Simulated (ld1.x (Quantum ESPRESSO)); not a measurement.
# Pseudopotential generation for holmium: TM, PBE, part 2 of 2

Do these settings give a usable potential? It is generated, then checked for transferability, scattering, ghosts and hardness.

ld1.x (Quantum ESPRESSO) 7.5; PBE, scalar-relativistic. Step numbers count through all parts.

## Step 3: Configuration tests

Ho.test.in reads:

```
 &input
   title='Ho', zed=67., rel=1, dft='PBE', iswitch=2,
   config='[Xe] 4f10 5d0 6s0 6p0'
 /
 &test
   file_pseudo='Ho.UPF', nconf=8,
   configts(1)='4f10 5s2 5p6 5d0 6s0 6p0',
   configts(2)='4f11 5s2 5p6 5d0 6s2 6p0',
   configts(3)='4f11 5s2 5p6 5d0 6s1 6p0',
   configts(4)='4f11 5s2 5p6 5d0 6s0 6p0',
   configts(5)='4f11 5s2 5p6 5d0 6s1.5 6p0',
   configts(6)='4f10 5s2 5p6 5d0 6s2 6p0',
   configts(7)='4f11 5s2 5p6 5d0 6s1 6p1',
   configts(8)='4f10 5s2 5p6 5d1 6s2 6p0'
 /
```

On the command line:

```console
$ ld1.x < Ho.test.in > Ho.test.out
```

Ho.test.out, the pseudopotential blocks, each with the warnings that came before it:

```text
     Warning: n=2, l=0 expected 1 nodes, found 2
     Warning: n=3, l=1 expected 1 nodes, found 2
     ---------------------- Testing the pseudopotential ----------------------

     Ho
     scalar relativistic calculation

     atomic number is 67.00   valence charge is 21.00
     dft =PBE   lsd =0 sic =0 latt =0  beta=0.20 tr2=1.0E-14
     mesh =1265 r(mesh) =  99.01857 xmin = -7.00 dx = 0.01250

     n l     nl             e AE (Ry)        e PS (Ry)    De AE-PS (Ry)
     4 3     4F   1(10.00)       -2.57904       -2.57904        0.00000
     1 0     5S   1( 2.00)       -5.88984       -5.88990        0.00006
     2 1     5P   1( 6.00)       -4.00596       -4.00596       -0.00000
     3 2     5D   1( 0.00)       -1.83203       -1.83203        0.00000
     2 0     6S   1( 0.00)       -1.71921       -1.71921        0.00000
     3 1     6P   1( 0.00)       -1.29305       -1.29305        0.00000

     eps = 8.9E-15  iter = 13

     Etot =  -25229.464161 Ry,  -12614.732080 Ha, -343264.347028 eV
     Etotps =  -325.093165 Ry,    -162.546583 Ha,   -4423.117844 eV

     Ekin =     340.700869 Ry,     170.350434 Ha,    4635.471469 eV
     Encl =    -836.758700 Ry,    -418.379350 Ha,  -11384.682084 eV
     Ehrt =     272.730579 Ry,     136.365290 Ha,    3710.688568 eV
     Ecxc =     -30.560905 Ry,     -15.280452 Ha,    -415.802294 eV
     Epseu=     -71.205009 Ry,     -35.602505 Ha,    -968.793503 eV

     ---------------------- End of pseudopotential test ----------------------

     BEWARE! Errors in PS-KS equations
     Warning: n=1, l=0 expected 0 nodes, found 1
     Warning: n=2, l=1 expected 0 nodes, found 1
     Warning: n=3, l=2 expected 0 nodes, found 4
     ---------------------- Testing the pseudopotential ----------------------

     Ho
     scalar relativistic calculation

     atomic number is 67.00   valence charge is 21.00
     dft =PBE   lsd =0 sic =0 latt =0  beta=0.20 tr2=1.0E-14
     mesh =1265 r(mesh) =  99.01857 xmin = -7.00 dx = 0.01250

     n l     nl             e AE (Ry)        e PS (Ry)    De AE-PS (Ry)
     4 3     4F   1(11.00)       -0.23094       -0.00068       -0.23026  !
     1 0     5S   1( 2.00)       -3.70252       -0.69170       -3.01082  !
     2 1     5P   1( 6.00)       -1.90109       -0.57033       -1.33076  !
     3 2     5D   1( 0.00)       -0.07655       -0.07655        0.00000
     2 0     6S   1( 2.00)       -0.27842       -0.00977       -0.26864  !
     3 1     6P   1( 0.00)       -0.08425       -0.08425        0.00000

     eps = 8.8E-15  iter = 31

     Etot =  -25232.704068 Ry,  -12616.352034 Ha, -343308.428208 eV
     Etotps =    -4.832416 Ry,      -2.416208 Ha,     -65.748372 eV
     dEtot_ae =      -3.239907 Ry
     dEtot_ps =     320.260749 Ry,   Delta E=    -323.500656 Ry

     Ekin =      -4.832416 Ry,      -2.416208 Ha,     -65.748372 eV
     Encl =       0.000000 Ry,       0.000000 Ha,       0.000000 eV
     Ehrt =       0.000000 Ry,       0.000000 Ha,       0.000000 eV
     Ecxc =       0.000000 Ry,       0.000000 Ha,       0.000000 eV

     ---------------------- End of pseudopotential test ----------------------

     BEWARE! Errors in PS-KS equations
     ---------------------- Testing the pseudopotential ----------------------

     Ho
     scalar relativistic calculation

     atomic number is 67.00   valence charge is 21.00
     dft =PBE   lsd =0 sic =0 latt =0  beta=0.20 tr2=1.0E-14
     mesh =1265 r(mesh) =  99.01857 xmin = -7.00 dx = 0.01250

     n l     nl             e AE (Ry)        e PS (Ry)    De AE-PS (Ry)
     4 3     4F   1(11.00)       -0.70925       -0.00064       -0.70861  !
     1 0     5S   1( 2.00)       -4.18590       -0.14205       -4.04384  !
     2 1     5P   1( 6.00)       -2.38334       -0.71500       -1.66834  !
     3 2     5D   1( 0.00)       -0.49731       -0.49731        0.00000
     2 0     6S   1( 1.00)       -0.65789       -0.01904       -0.63885  !
     3 1     6P   1( 0.00)       -0.40079       -0.40079        0.00000

     eps = 6.5E-15  iter = 56

     Etot =  -25232.240386 Ry,  -12616.120193 Ha, -343302.119493 eV
     Etotps =    -4.600198 Ry,      -2.300099 Ha,     -62.588889 eV
     dEtot_ae =      -2.776225 Ry
     dEtot_ps =     320.492967 Ry,   Delta E=    -323.269192 Ry

     Ekin =      -4.600198 Ry,      -2.300099 Ha,     -62.588889 eV
     Encl =       0.000000 Ry,       0.000000 Ha,       0.000000 eV
     Ehrt =       0.000000 Ry,       0.000000 Ha,       0.000000 eV
     Ecxc =       0.000000 Ry,       0.000000 Ha,       0.000000 eV

     ---------------------- End of pseudopotential test ----------------------

     BEWARE! Errors in PS-KS equations
     ---------------------- Testing the pseudopotential ----------------------

     Ho
     scalar relativistic calculation

     atomic number is 67.00   valence charge is 21.00
     dft =PBE   lsd =0 sic =0 latt =0  beta=0.20 tr2=1.0E-14
     mesh =1265 r(mesh) =  99.01857 xmin = -7.00 dx = 0.01250

     n l     nl             e AE (Ry)        e PS (Ry)    De AE-PS (Ry)
     4 3     4F   1(11.00)       -1.26996       -0.02269       -1.24727  !
     1 0     5S   1( 2.00)       -4.75287       -2.26410       -2.48876  !
     2 1     5P   1( 6.00)       -2.94598       -0.88379       -2.06218  !
     3 2     5D   1( 0.00)       -0.99377       -0.99377        0.00000
     2 0     6S   1( 0.00)       -1.08035       -1.08035        0.00000
     3 1     6P   1( 0.00)       -0.75086       -0.75086        0.00000

     eps = 3.6E-15  iter = 31

     Etot =  -25231.372311 Ry,  -12615.686156 Ha, -343290.308738 eV
     Etotps =   -10.080557 Ry,      -5.040279 Ha,    -137.152970 eV
     dEtot_ae =      -1.908150 Ry
     dEtot_ps =     315.012608 Ry,   Delta E=    -316.920758 Ry

     Ekin =     -10.080557 Ry,      -5.040279 Ha,    -137.152970 eV
     Encl =       0.000000 Ry,       0.000000 Ha,       0.000000 eV
     Ehrt =       0.000000 Ry,       0.000000 Ha,       0.000000 eV
     Ecxc =       0.000000 Ry,       0.000000 Ha,       0.000000 eV

     ---------------------- End of pseudopotential test ----------------------

     BEWARE! Errors in PS-KS equations
     ---------------------- Testing the pseudopotential ----------------------

     Ho
     scalar relativistic calculation

     atomic number is 67.00   valence charge is 21.00
     dft =PBE   lsd =0 sic =0 latt =0  beta=0.20 tr2=1.0E-14
     mesh =1265 r(mesh) =  99.01857 xmin = -7.00 dx = 0.01250

     n l     nl             e AE (Ry)        e PS (Ry)    De AE-PS (Ry)
     4 3     4F   1(11.00)       -0.45861       -0.00124       -0.45737  !
     1 0     5S   1( 2.00)       -3.93251       -0.57516       -3.35735  !
     2 1     5P   1( 6.00)       -2.13081       -0.63924       -1.49156  !
     3 2     5D   1( 0.00)       -0.27580       -0.27580        0.00000
     2 0     6S   1( 1.50)       -0.46174       -0.01621       -0.44553  !
     3 1     6P   1( 0.00)       -0.23547       -0.23547        0.00000

     eps = 1.4E-17  iter = 25

     Etot =  -25232.519683 Ry,  -12616.259842 Ha, -343305.919527 eV
     Etotps =    -5.023721 Ry,      -2.511861 Ha,     -68.351207 eV
     dEtot_ae =      -3.055522 Ry
     dEtot_ps =     320.069444 Ry,   Delta E=    -323.124967 Ry

     Ekin =      -5.023721 Ry,      -2.511861 Ha,     -68.351207 eV
     Encl =       0.000000 Ry,       0.000000 Ha,       0.000000 eV
     Ehrt =       0.000000 Ry,       0.000000 Ha,       0.000000 eV
     Ecxc =       0.000000 Ry,       0.000000 Ha,       0.000000 eV

     ---------------------- End of pseudopotential test ----------------------

     BEWARE! Errors in PS-KS equations
     ---------------------- Testing the pseudopotential ----------------------

     Ho
     scalar relativistic calculation

     atomic number is 67.00   valence charge is 21.00
     dft =PBE   lsd =0 sic =0 latt =0  beta=0.20 tr2=1.0E-14
     mesh =1265 r(mesh) =  99.01857 xmin = -7.00 dx = 0.01250

     n l     nl             e AE (Ry)        e PS (Ry)    De AE-PS (Ry)
     4 3     4F   1(10.00)       -1.33333       -1.81429        0.48096  !
     1 0     5S   1( 2.00)       -4.64680       -5.09170        0.44489  !
     2 1     5P   1( 6.00)       -2.77645       -2.79823        0.02177  !
     3 2     5D   1( 0.00)       -0.70785       -0.70785        0.00000
     2 0     6S   1( 2.00)       -0.77657       -0.77657        0.00000
     3 1     6P   1( 0.00)       -0.47498       -0.47498        0.00000

     eps = 1.1E-16  iter = 26

     Etot =  -25231.944344 Ry,  -12615.972172 Ha, -343298.091635 eV
     Etotps =   -46.668762 Ry,     -23.334381 Ha,    -634.960852 eV
     dEtot_ae =      -2.480183 Ry
     dEtot_ps =     278.424404 Ry,   Delta E=    -280.904586 Ry

     Ekin =     -46.668762 Ry,     -23.334381 Ha,    -634.960852 eV
     Encl =       0.000000 Ry,       0.000000 Ha,       0.000000 eV
     Ehrt =       0.000000 Ry,       0.000000 Ha,       0.000000 eV
     Ecxc =       0.000000 Ry,       0.000000 Ha,       0.000000 eV

     ---------------------- End of pseudopotential test ----------------------

     BEWARE! Errors in PS-KS equations
     ---------------------- Testing the pseudopotential ----------------------

     Ho
     scalar relativistic calculation

     atomic number is 67.00   valence charge is 21.00
     dft =PBE   lsd =0 sic =0 latt =0  beta=0.20 tr2=1.0E-14
     mesh =1265 r(mesh) =  99.01857 xmin = -7.00 dx = 0.01250

     n l     nl             e AE (Ry)        e PS (Ry)    De AE-PS (Ry)
     4 3     4F   1(11.00)       -0.33896       -0.00029       -0.33867  !
     1 0     5S   1( 2.00)       -3.81440       -0.65798       -3.15643  !
     2 1     5P   1( 6.00)       -2.01191       -0.18107       -1.83084  !
     3 2     5D   1( 0.00)       -0.15349       -0.15349        0.00000
     2 0     6S   1( 1.00)       -0.33915       -0.00082       -0.33832  !
     3 1     6P   1( 1.00)       -0.13161       -0.01184       -0.11976  !

     eps = 2.3E-17  iter = 21

     Etot =  -25232.503211 Ry,  -12616.251605 Ha, -343305.695409 eV
     Etotps =    -2.418225 Ry,      -1.209112 Ha,     -32.901622 eV
     dEtot_ae =      -3.039050 Ry
     dEtot_ps =     322.674941 Ry,   Delta E=    -325.713991 Ry

     Ekin =      -2.418225 Ry,      -1.209112 Ha,     -32.901622 eV
     Encl =       0.000000 Ry,       0.000000 Ha,       0.000000 eV
     Ehrt =       0.000000 Ry,       0.000000 Ha,       0.000000 eV
     Ecxc =       0.000000 Ry,       0.000000 Ha,       0.000000 eV

     ---------------------- End of pseudopotential test ----------------------

     BEWARE! Errors in PS-KS equations
     ---------------------- Testing the pseudopotential ----------------------

     Ho
     scalar relativistic calculation

     atomic number is 67.00   valence charge is 21.00
     dft =PBE   lsd =0 sic =0 latt =0  beta=0.20 tr2=1.0E-14
     mesh =1265 r(mesh) =  99.01857 xmin = -7.00 dx = 0.01250

     n l     nl             e AE (Ry)        e PS (Ry)    De AE-PS (Ry)
     4 3     4F   1(10.00)       -0.68777       -1.07921        0.39145  !
     1 0     5S   1( 2.00)       -3.99898       -4.36096        0.36199  !
     2 1     5P   1( 6.00)       -2.14129       -2.15537        0.01408  !
     3 2     5D   1( 1.00)       -0.16162       -0.27560        0.11398  !
     2 0     6S   1( 2.00)       -0.31880       -0.31880        0.00000
     3 1     6P   1( 0.00)       -0.09792       -0.09792        0.00000

     eps = 2.7E-15  iter = 28

     Etot =  -25232.365668 Ry,  -12616.182834 Ha, -343303.824040 eV
     Etotps =   -33.359484 Ry,     -16.679742 Ha,    -453.878896 eV
     dEtot_ae =      -2.901507 Ry
     dEtot_ps =     291.733682 Ry,   Delta E=    -294.635189 Ry

     Ekin =     -33.359484 Ry,     -16.679742 Ha,    -453.878896 eV
     Encl =       0.000000 Ry,       0.000000 Ha,       0.000000 eV
     Ehrt =       0.000000 Ry,       0.000000 Ha,       0.000000 eV
     Ecxc =       0.000000 Ry,       0.000000 Ha,       0.000000 eV

     ---------------------- End of pseudopotential test ----------------------
```

7 tests gave no usable energy difference (4f11 5s2 5p6 5d0 6s2 6p0; 4f11 5s2 5p6 5d0 6s1 6p0; 4f11 5s2 5p6 5d0 6s0 6p0; 4f11 5s2 5p6 5d0 6s1.5 6p0; others).

## Step 4: Does it scatter like the atom?

Taken from the files of the generation run. The phase is arctan(r·u′/u) with u = r·R, unwrapped, with energies in Ry. A pole is an energy at which the radial function vanishes at the test radius. The pseudo phase is shifted by a multiple of π to meet the all-electron one at the reference energy. Levels narrower than the energy grid can be missing from the poles. The last column is the largest difference on the grid between −1 and +1 Ry.

| channel | radius (bohr) | reference (Ry) | poles AE | poles PS | window around the reference with phases within 0.05 rad (Ry) | largest difference near zero (rad) |
| --- | --- | --- | --- | --- | --- | --- |
| s | 2.69 | -5.89 | -5.83, 1.33 | -5.83, 1.22 | below 4.0 | 0.019 |
| p | 2.69 | -4.01 | -3.82, 2.93 | -3.83, 3.10 | below -3.7 | 0.242 |
| d | 2.69 | -1.83 | -1.06 | -1.07, 4.03 | below 0.8 | 0.059 |
| f | 2.69 | -2.58 | -2.55, 2.20 | -2.55, 2.32 | below -0.1 | 0.057 |

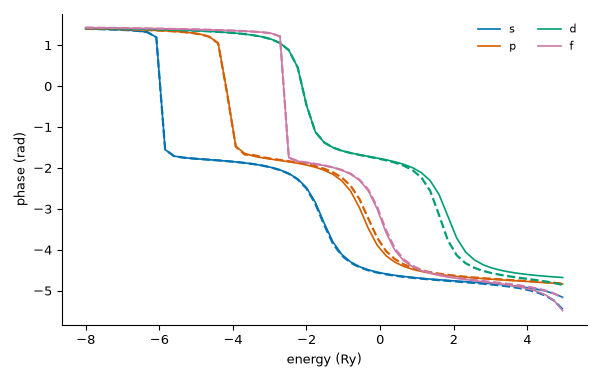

All-electron (solid) and pseudo (dashed) phases against energy.

## Step 5: Cutoff and ghost test in a Bessel basis

A separate test, outside the generator: the pseudo-atom's Hamiltonian at the reference potential is diagonalised in spherical Bessel functions j_l(qr) that vanish at 20 bohr, with q² up to the cutoff.

All-electron valence levels (Ry): 5s -5.8898, 6s -1.7192, 5p -4.0060, 6p -1.2931, 5d -1.8320, 4f -2.5790. The lowest levels of each channel (Ry) by cutoff; the last column sums, over occupied levels, occupation times the distance from the level at 400 Ry. A positive value at high cutoff is not a bound level.

| cutoff (Ry) | s #1 | s #2 | s #3 | p #1 | p #2 | p #3 | d #1 | f #1 | Σ f·Δε (mRy) |
| --- | --- | --- | --- | --- | --- | --- | --- | --- | --- |
| 8 | -5.9459 | -2.0176 | -0.9050 | -3.8287 | -1.2385 | -0.6209 | -1.6892 | -0.6830 | 20136.1 |
| 25 | -6.8780 | -5.7824 | -1.6591 | -4.0058 | -1.3220 | -0.6559 | -1.8319 | -0.7199 | 18807.2 |
| 50 | -18.5051 | -5.8627 | -1.7247 | -4.0060 | -1.4407 | -0.8721 | -1.8320 | -0.7493 | 18351.7 |
| 100 | -22.2256 | -5.8887 | -1.7249 | -4.0060 | -3.3826 | -1.2698 | -1.8320 | -1.4182 | 11610.4 |
| 180 | -22.3450 | -5.8899 | -1.7260 | -4.0060 | -3.5838 | -1.2734 | -1.8320 | -2.5541 | 249.4 |
| 230 | -22.3465 | -5.8899 | -1.7260 | -4.0060 | -3.5858 | -1.2734 | -1.8320 | -2.5784 | 6.6 |
| 400 | -22.3467 | -5.8899 | -1.7260 | -4.0060 | -3.5859 | -1.2734 | -1.8320 | -2.5790 | 0.0 |

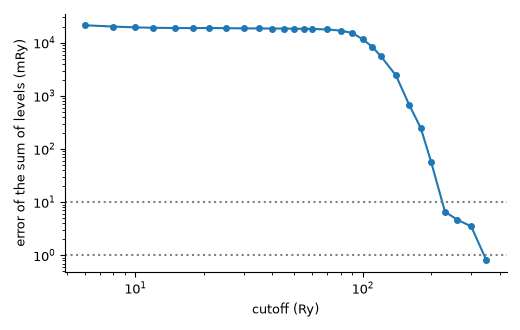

Occupation-weighted error of the valence levels against the cutoff; the dotted lines mark 10 and 1 mRy.

The sum stays within 10 mRy from 230 Ry and within 1 mRy only somewhere over 300 Ry. The sum leaves out empty levels, which can need more. Ghost test: ghost states, bound below the all-electron valence or empty levels of the same l: s at -304.0 eV, p at -48.8 eV.

## Step 6: Results

What follows sums up all 2 parts.

| quantity | value |
| --- | --- |
| cutoffs for 10 and 1 mRy, occupied levels | 230 Ry and over 300 Ry |
| bound ghosts | s at -304.04 eV, p at -48.79 eV |
| configuration tests | no usable energy difference |
| largest phase difference near zero energy, channels read | 0.242 rad |

What this shows: It has a bound ghost (s, p), a state that the atom doesn't have, and that rules the file out. Of the tests 7 gave no usable energy difference, which is a warning in itself. By its cutoff, 230 Ry for the looser tolerance, it is very hard. The tighter tolerance needs over 300 Ry, and converged work needs a cutoff nearer that. The slowest occupied level is 4f: taken alone it needs 230 Ry to come within 1 mRy, against 120 Ry for 5s. Near zero energy the largest phase difference among the channels read is 0.24 rad, in the p channel. All of this concerns the isolated atom, not yet a solid.

Timing: the calculation behind this took 3.5 s of wall time on one thread (processor not recorded).
